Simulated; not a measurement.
# Ca2Be5O: from a guess to a relaxed structure

Aim: relax a trial structure of Ca2Be5O and see where it ends.

Method: DFT PBE, scalar-relativistic, plane waves, PAW.

### 1 The starting structure

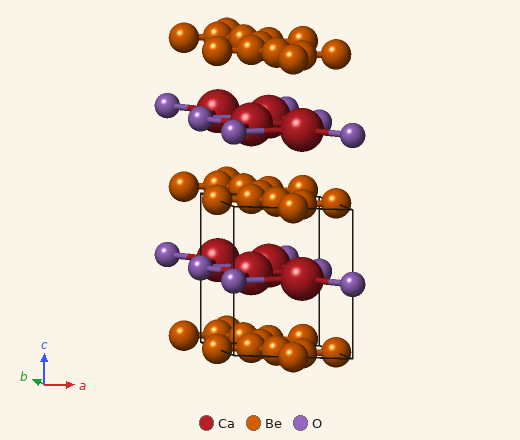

The starting structure, seen slightly off an axis (calcium red, beryllium orange, oxygen purple). 1×2×2 cells are drawn. Atoms on the faces are drawn again on the opposite ones.

Coordinates:

```xyz
8
Lattice="3.7879 0.0000 0.0000 -1.8939 3.2804 0.0000 0.0000 0.0000 4.6295" Properties=species:S:1:pos:R:3 pbc="T T T"
Ca    0.0000    2.1869    2.3147
Ca    1.8939    1.0935    2.3147
Be    0.0000    2.1869    0.0000
Be    1.8939    1.0935    0.0000
Be    1.8939    0.0000    0.0000
Be   -0.9470    1.6402    0.0000
Be    0.9470    1.6402    0.0000
O     0.0000    0.0000    2.3147
```

Recipe of the guess: random cell by space group and Wyckoff sites (P6/mmm, No. 191). Lengths come from tabulated atomic sizes and are only a guess.

### 2 A first look at the guess

input.yaml reads:

```yaml
crystal:
  lattice:
    - [3.78786882, 0.0, 0.0]
    - [-1.89393441, 3.28039062, 0.0]
    - [0.0, 0.0, 4.62949286]
  atoms:
    - { symbol: Ca, position: [0.33333333, 0.66666667, 0.5] }
    - { symbol: Ca, position: [0.66666667, 0.33333333, 0.5] }
    - { symbol: Be, position: [0.33333333, 0.66666667, 0.0] }
    - { symbol: Be, position: [0.66666667, 0.33333333, 0.0] }
    - { symbol: Be, position: [0.5, 0.0, 0.0] }
    - { symbol: Be, position: [0.0, 0.5, 0.0] }
    - { symbol: Be, position: [0.5, 0.5, 0.0] }
    - { symbol: O, position: [0.0, 0.0, 0.5] }
basis:
  ecutwfc: 420
kpoints:
  mp_grid: { grid: [6, 6, 4] }
hamiltonian:
  xc: pbe
scf:
  occupations: { method: gaussian, width: 0.1 }
  lower_state_search: "off"
output:
  forces: true
  stress: true
  eigenvalues: true
```

Started as:

```sh
dft run input.yaml --threads 1 --pin off --max-ram 2048MiB --backend cpu --events-out ev --progress --plain --runs-dir out
```

Output (excerpt; [...] marks lines left out):

```text
Warning: RAYON_NUM_THREADS=1 ignored (pool sized by the plan → 1); use --threads N
[...]
Pseudopotentials: kind: paw
Pseudopotential: Ca, paw, valence charge 10, recommended cutoff 420 eV (normal), Ca.paw
Pseudopotential: Be, paw, valence charge 2, recommended cutoff 420 eV (normal), Be.paw
Pseudopotential: O, paw, valence charge 6, recommended cutoff 420 eV (normal), O.paw
Functional definition: PBE
[...]
Crystal: 8 atoms, lattice volume = 57.525 Å³
Basis set: ecut = 420 eV, 1131 PW (Γ), exchange–correlation on 54×54×64 points (8 copies of the dense FFT grid, shifted against one another)
Bands: 26, of which v1, the nominal top of the filled ones, is band 18 counted from 1 (17 counted from 0)
Symmetry: 24 space group operations
[...]
Fermi energy:    13.327271 eV
[...]
--- Forces (eV/Å), atoms counted from 1 ---
  atom   1  Ca     0.00000000     0.00000000     0.00000000
  atom   2  Ca     0.00000000    -0.00000000     0.00000000
  atom   3  Be    -0.00000000     0.00000000     0.00000000
  atom   4  Be     0.00000000    -0.00000000     0.00000000
  atom   5  Be     0.00000000     0.00000000     0.00000000
  atom   6  Be    -0.00000000     0.00000000     0.00000000
  atom   7  Be    -0.00000000     0.00000000     0.00000000
  atom   8  O      0.00000000    -0.00000000     0.00000000
[...]
--- Stress (GPa, compression-positive) ---
      304.004868       0.000000       0.000000
        0.000000     304.004868       0.000000
        0.000000       0.000000      98.833767
  P = ⅓ Tr σ = 235.6145 GPa (2356.145 kbar)
--- Band table (eV; the first three rows and the last of 21) ---
[... band rows left out ...]
[...]
```

Wall time 2.3 s (1 thread of Arm Neoverse V2, shared host); peak memory 0.31 GiB.

From the probe: pressure 235.6 GPa, largest force 0.00 eV/Å, gap on this mesh none (metal). A guess like this is first relaxed loosely on the coarse mesh.

### 3 Spin check on a coarse mesh

input.yaml: that of step 2 with these lines changed.

```diff
@@ -13,3 +13,3 @@
     - { symbol: Be, position: [0.5, 0.5, 0.0] }
-    - { symbol: O, position: [0.0, 0.0, 0.5] }
+    - { symbol: O, position: [0.0, 0.0, 0.5], spin: 1.0 }
 basis:
@@ -27 +27,4 @@
   eigenvalues: true
+  populations: true
+magnetization:
+  spin_polarized: true
```

Started as:

```sh
dft run input.yaml --threads 1 --pin off --max-ram 2048MiB --backend cpu --events-out ev --progress --plain --runs-dir out
```

Output (excerpt; [...] marks lines left out):

```text
[...]
SCF converged after 15 iterations
Magnetization: 0.0000 μB (18.0000 up, 18.0000 down)
Absolute magnetization: 0.0000 μB (∫|ρ↑−ρ↓|, with the PAW one-centre terms)
Spin contamination: 0.0000 ħ² per cell (⟨S²⟩ above its minimum at these occupations)
[...]
Free energy (F): -4604.578803 eV
[...]
E sigma→0 (E₀):  -4604.573095 eV
Entropy (-TS):   -0.011415 eV (-1.427 meV/atom)
Fermi energy:    13.327326 eV
[...]
--- Band table (eV; the first three rows and the last of 42) ---
[... band rows left out ...]
[...]
--- Löwdin populations: 8 sites ---
  site symbol       q [e]    m [muB]
     0     Ca      8.6941    -0.0000
     1     Ca      8.6941    -0.0000
     2     Be      1.0691     0.0000
     3     Be      1.0691     0.0000
     4     Be      1.2453     0.0000
     5     Be      1.2453     0.0000
     6     Be      1.2453     0.0000
     7      O      7.2839     0.0000
  spilling = 0.151497 (of n_electrons = 36.000000)
```

It took 6.6 s on 1 thread of Arm Neoverse V2, shared host; peak memory 0.34 GiB.

Per atom:

| atom | Löwdin electrons |
| --- | --- |
| Ca1 | 8.69 |
| Ca2 | 8.69 |
| Be3 | 1.07 |
| Be4 | 1.07 |
| Be5 | 1.25 |
| Be6 | 1.25 |
| Be7 | 1.25 |
| O8 | 7.28 |

The Löwdin counts miss 5.45 of the 36 electrons, which the atomic orbitals do not span, so they are no charges.

The same cell is solved with trial moments on O. The largest site moment that stays is 0.00 μB and the cell's total 0.00 μB. The workflow keeps spin only above 0.25 μB on a site, so the next run goes without spin.

### 4 A loose first relaxation

input.yaml: that of step 3 with these lines changed.

```diff
@@ -13,3 +13,3 @@
     - { symbol: Be, position: [0.5, 0.5, 0.0] }
-    - { symbol: O, position: [0.0, 0.0, 0.5], spin: 1.0 }
+    - { symbol: O, position: [0.0, 0.0, 0.5] }
 basis:
@@ -27,4 +27,6 @@
   eigenvalues: true
-  populations: true
-magnetization:
-  spin_polarized: true
+relax:
+  adjacent_minimum: "off"
+  f_tol: 0.04
+  max_steps: 70
+  cell: { stress_tol: 0.4 }
```

Started as:

```sh
dft run input.yaml --threads 1 --pin off --max-ram 2048MiB --backend cpu --events-out ev --progress --plain --runs-dir out
```

Output:

```text
Warning: RAYON_NUM_THREADS=1 ignored (pool sized by the plan → 1); use --threads N
Engine: dft, aarch64-unknown-linux-gnu
Pseudopotentials: kind: paw
Pseudopotential: Ca, paw, valence charge 10, recommended cutoff 420 eV (normal), Ca.paw
Pseudopotential: Be, paw, valence charge 2, recommended cutoff 420 eV (normal), Be.paw
Pseudopotential: O, paw, valence charge 6, recommended cutoff 420 eV (normal), O.paw
Functional definition: PBE
  parameter kappa = 0.804
  parameter beta = 0.06672455060314922
  exchange = pbe_x(kappa = kappa, mu = beta*pi^2/3)
  correlation = pbe_c(beta = beta)
Crystal: 8 atoms, lattice volume = 57.525 Å³
Basis set: ecut = 420 eV, 1131 PW (Γ), exchange–correlation on 54×54×64 points (8 copies of the dense FFT grid, shifted against one another)
Bands: 26, of which v1, the nominal top of the filled ones, is band 18 counted from 1 (17 counted from 0)
Symmetry: 24 space group operations
Space group: P6/mmm (ITA 191), of the structure as read, at distance tolerance 3.9e-5 Å
k-points: 21 of 144
Non-local potential: Ca, projectors of the file, l = 0: 3, l = 1: 2, l = 2: 2
Non-local potential: Be, projectors of the file, l = 0: 2, l = 1: 2, l = 2: 1
Non-local potential: O, projectors of the file, l = 0: 2, l = 1: 2, l = 2: 1
PAW form: soft (Blöchl's): semilocal exchange-correlation on the pseudo side does not see the compensation charge
PAW one-centre angular grid: Ca, 110 points (default); XC on 64 Gauss nodes
PAW one-centre angular grid: Be, 110 points (default); XC on 64 Gauss nodes
PAW one-centre angular grid: O, 110 points (default); XC on 64 Gauss nodes
Initial density: superposition of atomic densities (neutral atoms: chi_scale 0, normalization atom), corrected by the library's trained network
Initial wavefunctions: pseudopotential atomic-orbital guess
Functional: x = pbe(κ = 0.804, μ = 0.2195149727645171), c = pbe(β = 0.06672455060314922)
SCF iter   1: F=—  HF=-4613.079351 eV  |F-HF|=—  |Δ(HF+E_count)|=         —  Δρ=1.70e-1  dr2=5.53e1  ethr=1.77e-3  ⟨swp⟩=10.8  Hψ=3931  notcnv=0  defer=3
preconditioner: auto → LDOS  [metal: Δε(μ)=0.065 eV  Ē_g=15.759 eV  σ=0.100 eV  W_gap=0.34  n_scr=20 (ndim 8)  ℏωp=27.7 eV  f_vac=0.021  D(μ)=2.78/eV (n_scr^D=22)  β→1.0]
SCF iter   2: F=—  HF=-4604.806868 eV  |F-HF|=—  |Δ(HF+E_count)|=    8.27e0  Δρ=5.68e-2  dr2=1.44e0  ethr=1.77e-3  ⟨swp⟩=4.2  Hψ=1569  notcnv=0  defer=38
preconditioner: auto → Kerker (q_TF=auto, 2.523 Å⁻¹)  [metal: Δε(μ)=0.096 eV  Ē_g=14.846 eV  σ=0.100 eV  W_gap=0.50  n_scr=20 (ndim 8)  ℏωp=27.7 eV  f_vac=0.001  D(μ)=2.01/eV (n_scr^D=20)  β→0.5]
SCF iter   3: F=—  HF=-4604.608058 eV  |F-HF|=—  |Δ(HF+E_count)|=   1.99e-1  Δρ=2.28e-2  dr2=2.47e-1  ethr=1.77e-3  ⟨swp⟩=2.7  Hψ=1067  notcnv=0  defer=40
SCF iter   4: F=—  HF=-4604.596545 eV  |F-HF|=—  |Δ(HF+E_count)|=   1.15e-2  Δρ=1.34e-2  dr2=8.99e-2  ethr=6.87e-4  ⟨swp⟩=2.0  Hψ=1014  notcnv=0  defer=43
SCF iter   5: F=—  HF=-4604.581818 eV  |F-HF|=—  |Δ(HF+E_count)|=   1.47e-2  Δρ=2.43e-3  dr2=9.98e-3  ethr=2.50e-4  ⟨swp⟩=2.0  Hψ=816  notcnv=0  defer=43
SCF iter   6: F=—  HF=-4604.579690 eV  |F-HF|=—  |Δ(HF+E_count)|=   2.13e-3  Δρ=8.35e-4  dr2=9.55e-4  ethr=2.77e-5  ⟨swp⟩=2.7  Hψ=746  notcnv=0  defer=43
SCF iter   7: F=—  HF=-4604.579494 eV  |F-HF|=—  |Δ(HF+E_count)|=   1.95e-4  Δρ=1.88e-4  dr2=2.54e-5  ethr=2.65e-6  ⟨swp⟩=2.7  Hψ=967  notcnv=0  defer=43
SCF iter   8: F=—  HF=-4604.578802 eV  |F-HF|=—  |Δ(HF+E_count)|=   6.93e-4  Δρ=5.48e-5  dr2=2.62e-6  ethr=7.05e-8  ⟨swp⟩=2.0  Hψ=847  notcnv=0  defer=43
SCF iter   9: F=-4604.578803 eV  HF=-4604.578803 eV  |F-HF|=1.51e-8  |Δ(HF+E_count)|=   8.91e-7  Δρ=1.24e-5  dr2=8.27e-8  ethr=2.78e-10  ⟨swp⟩=11.9  Hψ=3734  notcnv=0
SCF 1 converged in 9 iterations: F = -4604.578803 eV  dr2 = 8.27e-8
relax step   1: F+E_penalty+E_count = -4604.57880258 eV  Δ(F+E_penalty+E_count) = +0.000e0 eV  max|allowed force component| = 8.882e-16 eV/Å  Δτ_max = 0.0000 Å  P = +235.615 GPa  Ω = 57.525 Å³  (9 SCF iters, dr2 threshold 1.00e-7 eV, accepted)
[... from here on, the SCF cycles and remarks between the steps are left out ...]
relax step   2: F+E_penalty+E_count = -4614.77784856 eV  Δ(F+E_penalty+E_count) = -1.020e1 eV  max|allowed force component| = 1.776e-15 eV/Å  Δτ_max = 0.0000 Å  P = +173.900 GPa  Ω = 64.702 Å³  energy of the carried Pulay correction = -1.078e-2 eV  (8 SCF iters, dr2 threshold 8.00e-7 eV, accepted)
relax step   3: F+E_penalty+E_count = -4622.73805643 eV  Δ(F+E_penalty+E_count) = -7.960e0 eV  max|allowed force component| = 5.736e-16 eV/Å  Δτ_max = 0.0000 Å  P = +129.886 GPa  Ω = 72.079 Å³  energy of the carried Pulay correction = -2.054e-2 eV  (8 SCF iters, dr2 threshold 8.00e-7 eV, accepted)
relax step   4: F+E_penalty+E_count = -4629.07781724 eV  Δ(F+E_penalty+E_count) = -6.340e0 eV  max|allowed force component| = 5.829e-16 eV/Å  Δτ_max = 0.0000 Å  P = +96.753 GPa  Ω = 79.979 Å³  energy of the carried Pulay correction = -2.983e-2 eV  (7 SCF iters, dr2 threshold 8.00e-7 eV, accepted)
relax step   5: F+E_penalty+E_count = -4634.15582646 eV  Δ(F+E_penalty+E_count) = -5.078e0 eV  max|allowed force component| = 5.921e-16 eV/Å  Δτ_max = 0.0000 Å  P = +71.506 GPa  Ω = 88.312 Å³  energy of the carried Pulay correction = -3.848e-2 eV  (8 SCF iters, dr2 threshold 8.00e-7 eV, accepted)
relax step   6: F+E_penalty+E_count = -4638.05369804 eV  Δ(F+E_penalty+E_count) = -3.898e0 eV  max|allowed force component| = 1.480e-16 eV/Å  Δτ_max = 0.0000 Å  P = +51.582 GPa  Ω = 96.886 Å³  energy of the carried Pulay correction = -4.637e-2 eV  (9 SCF iters, dr2 threshold 8.00e-7 eV, accepted)
relax step   7: F+E_penalty+E_count = -4640.92307161 eV  Δ(F+E_penalty+E_count) = -2.869e0 eV  max|allowed force component| = 2.914e-16 eV/Å  Δτ_max = 0.0000 Å  P = +34.609 GPa  Ω = 106.202 Å³  energy of the carried Pulay correction = -5.407e-2 eV  (8 SCF iters, dr2 threshold 8.00e-7 eV, accepted)
relax step   8: F+E_penalty+E_count = -4642.85685891 eV  Δ(F+E_penalty+E_count) = -1.934e0 eV  max|allowed force component| = 3.279e-16 eV/Å  Δτ_max = 0.0000 Å  P = +20.380 GPa  Ω = 115.814 Å³  energy of the carried Pulay correction = -6.112e-2 eV  (9 SCF iters, dr2 threshold 8.00e-7 eV, accepted)
relax step   9: F+E_penalty+E_count = -4643.91234755 eV  Δ(F+E_penalty+E_count) = -1.055e0 eV  max|allowed force component| = 5.921e-16 eV/Å  Δτ_max = 0.0000 Å  P = +8.298 GPa  Ω = 125.359 Å³  energy of the carried Pulay correction = -6.733e-2 eV  (10 SCF iters, dr2 threshold 8.00e-7 eV, accepted)
relax step  10: F+E_penalty+E_count = -4644.17597332 eV  Δ(F+E_penalty+E_count) = -2.636e-1 eV  max|allowed force component| = 3.238e-16 eV/Å  Δτ_max = 0.0000 Å  P = +0.224 GPa  Ω = 132.356 Å³  energy of the carried Pulay correction = -7.134e-2 eV  (8 SCF iters, dr2 threshold 8.00e-7 eV, accepted)
relax step  11: F+E_penalty+E_count = -4644.17642696 eV  Δ(F+E_penalty+E_count) = -4.536e-4 eV  max|allowed force component| = 4.395e-16 eV/Å  Δτ_max = 0.0000 Å  P = +0.018 GPa  Ω = 132.492 Å³  energy of the carried Pulay correction = -7.139e-2 eV  (5 SCF iters, dr2 threshold 4.39e-7 eV, accepted)
relax step  12: F+E_penalty+E_count = -4648.55205332 eV  Δ(F+E_penalty+E_count) = -4.376e0 eV  max|allowed force component| = 4.441e-16 eV/Å  Δτ_max = 0.0000 Å  P = +21.116 GPa  Ω = 132.492 Å³  stress off target by 2.73e1 GPa  SCF on the basis re-selected at this cell (its energy is not comparable with the rows above)  (11 SCF iters)
relax step  13: F+E_penalty+E_count = -4649.99188920 eV  Δ(F+E_penalty+E_count) = -1.440e0 eV  max|allowed force component| = 2.174e-16 eV/Å  Δτ_max = 0.0000 Å  P = +15.126 GPa  Ω = 143.876 Å³  energy of the carried Pulay correction = -1.012e-2 eV  (12 SCF iters, dr2 threshold 8.00e-7 eV, accepted)
relax step  14: F+E_penalty+E_count = -4651.05151714 eV  Δ(F+E_penalty+E_count) = -1.060e0 eV  max|allowed force component| = 2.961e-16 eV/Å  Δτ_max = 0.0000 Å  P = +10.499 GPa  Ω = 155.273 Å³  energy of the carried Pulay correction = -2.554e-2 eV  (13 SCF iters, dr2 threshold 8.00e-7 eV, accepted)
relax step  15: F+E_penalty+E_count = -4651.80160619 eV  Δ(F+E_penalty+E_count) = -7.501e-1 eV  max|allowed force component| = 5.320e-17 eV/Å  Δτ_max = 0.0000 Å  P = +6.843 GPa  Ω = 166.654 Å³  energy of the carried Pulay correction = -3.962e-2 eV  (12 SCF iters, dr2 threshold 8.00e-7 eV, accepted)
relax step  16: F+E_penalty+E_count = -4652.29901547 eV  Δ(F+E_penalty+E_count) = -4.974e-1 eV  max|allowed force component| = 4.631e-17 eV/Å  Δτ_max = 0.0000 Å  P = +4.041 GPa  Ω = 177.466 Å³  energy of the carried Pulay correction = -5.159e-2 eV  (11 SCF iters, dr2 threshold 8.00e-7 eV, accepted)
relax step  17: F+E_penalty+E_count = -4652.56459208 eV  Δ(F+E_penalty+E_count) = -2.656e-1 eV  max|allowed force component| = 7.401e-17 eV/Å  Δτ_max = 0.0000 Å  P = +1.661 GPa  Ω = 188.428 Å³  energy of the carried Pulay correction = -6.254e-2 eV  (10 SCF iters, dr2 threshold 8.00e-7 eV, accepted)
relax step  18: F+E_penalty+E_count = -4652.62462110 eV  Δ(F+E_penalty+E_count) = -6.003e-2 eV  max|allowed force component| = 3.715e-17 eV/Å  Δτ_max = 0.0000 Å  P = -0.047 GPa  Ω = 197.407 Å³  energy of the carried Pulay correction = -7.075e-2 eV  (9 SCF iters, dr2 threshold 8.00e-7 eV, accepted)
relax step  19: F+E_penalty+E_count = -4652.96532842 eV  Δ(F+E_penalty+E_count) = -3.407e-1 eV  max|allowed force component| = 3.253e-17 eV/Å  Δτ_max = 0.0000 Å  P = +1.582 GPa  Ω = 197.407 Å³  stress off target by 2.06e0 GPa  SCF on the basis re-selected at this cell (its energy is not comparable with the rows above)  (9 SCF iters)
relax step  20: F+E_penalty+E_count = -4653.03199889 eV  Δ(F+E_penalty+E_count) = -6.667e-2 eV  max|allowed force component| = 2.313e-17 eV/Å  Δτ_max = 0.0000 Å  P = +0.473 GPa  Ω = 206.590 Å³  energy of the carried Pulay correction = -5.136e-3 eV  (11 SCF iters, dr2 threshold 8.00e-7 eV, accepted)
relax step  21: F+E_penalty+E_count = -4653.03739970 eV  Δ(F+E_penalty+E_count) = -5.401e-3 eV  max|allowed force component| = 9.252e-18 eV/Å  Δτ_max = 0.0000 Å  P = +0.000 GPa  Ω = 211.161 Å³  energy of the carried Pulay correction = -8.396e-3 eV  (9 SCF iters, dr2 threshold 8.00e-7 eV, accepted)
relax step  22: F+E_penalty+E_count = -4653.04678509 eV  Δ(F+E_penalty+E_count) = -9.385e-3 eV  max|allowed force component| = 9.396e-18 eV/Å  Δτ_max = 0.0000 Å  P = +0.013 GPa  Ω = 211.161 Å³  stress off target by 2.38e-2 GPa  SCF on the basis re-selected at this cell (its energy is not comparable with the rows above)  (7 SCF iters)
basis re-selected at this cell: Δ(F+E_penalty+E_count) = -9.385e-3 eV, ΔP = +0.013 GPa vs the last step (what re-selecting the basis moved, of the pressure what is left beyond the Pulay correction that the steps carried, after the strain that the cell walked since its last selection, with what the two solves' SCF thresholds leave and, on support functions, any second-order correction that the steps lacked; it is no measure of the basis error at this ecutwfc). The dense FFT grid was sized anew with the basis: this SCF ran on 48×48×36 points, the steps before it on 45×45×36, so part of this shift can come from that change (see relax.cell in the input reference). This SCF's stress stands 2.38e-2 GPa from its target on what of the cell is left free (relax.cell.stress_tol is 4.00e-1 GPa) and its largest allowed force component is 9.40e-18 eV/Å (relax.f_tol is 4.00e-2 eV/Å): within both
SCF converged after 7 iterations
Free energy (F): -4653.046785 eV
Harris-Foulkes:  -4653.046785 eV  (|F-HF|=1.43e-10)
Internal energy: -4652.966209 eV  (E = F + TS)
E sigma→0 (E₀):  -4653.006497 eV
Entropy (-TS):   -0.080576 eV (-10.072 meV/atom)
Fermi energy:    1.222466 eV
--- Per-component energies (eV) ---
  E_band       = -451.783010
  E_kinetic    = 804.506409
  E_local      = -2561.813148  (includes V_loc(G=0)·N_el)
  E_nonlocal   = 205.140370
  E_hartree    = 895.633338
  E_xc         = -432.186611
  E_vxc        = -520.361908  (∫ρ·V_xc dr)
  E_paw        = -2171.546412  (= ΣΔE_a)
  E_vpaw       = -170.523641  (= ΣTr[D̂ρ^β])
  E_aug_tail   = 0.002232  (compensation charges beyond the density's cutoff)
  E_ewald      = -1392.702387
  E_smearing   = -0.080576  (= −TS)
  E_closure    = -0.000000  (closes the sum)
  Σ components = -4653.046785   (vs F -4653.046785, Δ=0.00e0)
--- Forces (eV/Å), atoms counted from 1 ---
  atom   1  Ca    -0.00000000    -0.00000000     0.00000000
  atom   2  Ca    -0.00000000     0.00000000     0.00000000
  atom   3  Be     0.00000000     0.00000000     0.00000000
  atom   4  Be     0.00000000    -0.00000000     0.00000000
  atom   5  Be     0.00000000     0.00000000     0.00000000
  atom   6  Be    -0.00000000     0.00000000     0.00000000
  atom   7  Be     0.00000000     0.00000000     0.00000000
  atom   8  O      0.00000000    -0.00000000     0.00000000
  max |Σ_I F_I| component: 4.63e-18 eV/Å
--- Stress (GPa, compression-positive) ---
        0.023800       0.000000       0.000000
        0.000000       0.023800       0.000000
        0.000000       0.000000      -0.008385
  P = ⅓ Tr σ = 0.0131 GPa (0.131 kbar)
--- Band table (eV; the first three rows and the last of 21) ---
  k-point 0: bands = ["-40.3996", "-40.3925", "-21.4535", "-21.4535", "-21.4038", "-21.4038", "-21.3022", "-21.2899", "-13.5254", "-3.8902", "-2.0729", "-0.6176", "-0.6176", "0.5005", "0.5005", "0.5773", "1.2979", "1.3513", "1.3513", "2.3047", "2.4377", "2.4377", "3.7422", "4.1116", "4.1116", "4.2992"]
[... 3 lines left out ...]
--- Relaxed structure (19 steps of the walk, 19 accepted, 3 SCFs on fresh bases) ---
  F+E_penalty+E_count = -4653.04678509 eV   max|allowed force component| = 9.396e-18 eV/Å   (the final SCF, on the basis selected at the relaxed cell)
  cell:  # Å, volume = 211.1613 Å³
    - [6.733910124718965, -5.039485242863116e-34, 0.0]
    - [-3.3669550623594824, 5.8317372348078615, 0.0]
    - [0.0, 0.0, 5.377111029074386]
  atoms:
    - { symbol: Ca, position: [0.33333333333333337, 0.6666666666666667, 0.5] }
    - { symbol: Ca, position: [0.6666666666666667, 0.33333333333333337, 0.5] }
    - { symbol: Be, position: [0.33333333333333337, 0.6666666666666667, 0.0] }
    - { symbol: Be, position: [0.6666666666666667, 0.33333333333333337, 0.0] }
    - { symbol: Be, position: [0.5, 6.750165290772375e-35, 0.0] }
    - { symbol: Be, position: [0.0, 0.5, 0.0] }
    - { symbol: Be, position: [0.5, 0.5, 0.0] }
    - { symbol: O, position: [-8.634258423687808e-35, -1.061832343021838e-34, 0.5] }
```

Wall time 83 s (1 thread of Arm Neoverse V2, shared host); peak memory 0.46 GiB.

The steps of the relaxation:

| step | energy from step 1 (eV/cell) | largest force component (eV/Å) | pressure (GPa) | volume (Å³) |
| --- | --- | --- | --- | --- |
| 1 | 0.0000 | 0.0000 | 235.61 | 57.52 |
| 2 | -10.1990 | 0.0000 | 173.90 | 64.70 |
| 3 | -18.1593 | 0.0000 | 129.89 | 72.08 |
| 4 | -24.4990 | 0.0000 | 96.75 | 79.98 |
| 5 | -29.5770 | 0.0000 | 71.51 | 88.31 |
| 6 | -33.4749 | 0.0000 | 51.58 | 96.89 |
| 7 | -36.3443 | 0.0000 | 34.61 | 106.20 |
| 8 | -38.2781 | 0.0000 | 20.38 | 115.81 |
| 9 | -39.3335 | 0.0000 | 8.30 | 125.36 |
| 10 | -39.5972 | 0.0000 | 0.22 | 132.36 |
| 11 | -39.5976 | 0.0000 | 0.02 | 132.49 |
| 12 | -43.9733 | 0.0000 | 21.12 | 132.49 |
| 13 | -45.4131 | 0.0000 | 15.13 | 143.88 |
| 14 | -46.4727 | 0.0000 | 10.50 | 155.27 |
| 15 | -47.2228 | 0.0000 | 6.84 | 166.65 |
| 16 | -47.7202 | 0.0000 | 4.04 | 177.47 |
| 17 | -47.9858 | 0.0000 | 1.66 | 188.43 |
| 18 | -48.0458 | 0.0000 | -0.05 | 197.41 |
| 19 | -48.3865 | 0.0000 | 1.58 | 197.41 |
| 20 | -48.4532 | 0.0000 | 0.47 | 206.59 |
| 21 | -48.4586 | 0.0000 | 0.00 | 211.16 |
| 22 | -48.4680 | 0.0000 | 0.01 | 211.16 |

Step 1 is the start. Steps 12, 19, 22 each repeat the geometry before them on a plane-wave basis chosen anew, so the energy can jump there without any move.

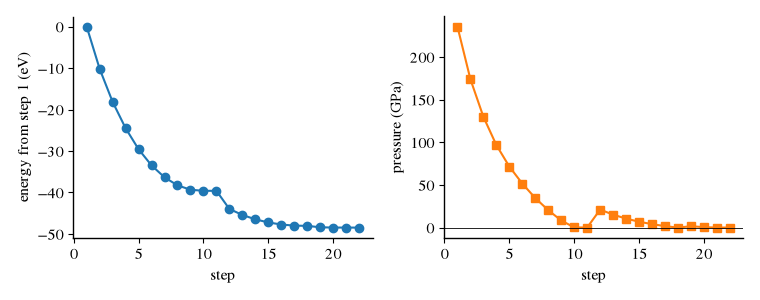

Energy and pressure along the relaxation.

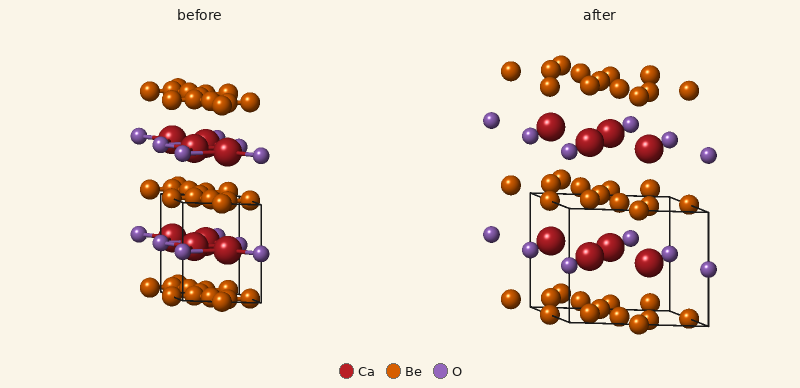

The structure before (left) and after (right) the relaxation, drawn at the same scale.

|  | before | after | change |
| --- | --- | --- | --- |
| a (Å) | 3.788 | 6.734 | +77.8 % |
| b (Å) | 3.788 | 6.734 | +77.8 % |
| c (Å) | 4.629 | 5.377 | +16.1 % |
| volume (Å³/atom) | 7.19 | 26.40 | +267.1 % |
| shortest distance (Å) | 1.093 | 1.944 | +77.8 % |
| space group (0.01 Å) | P6/mmm | P6/mmm | same |

Forces and stress were held to the start's 24 operations: a distortion of lower symmetry was not tested.

[end of part 1 of 3]
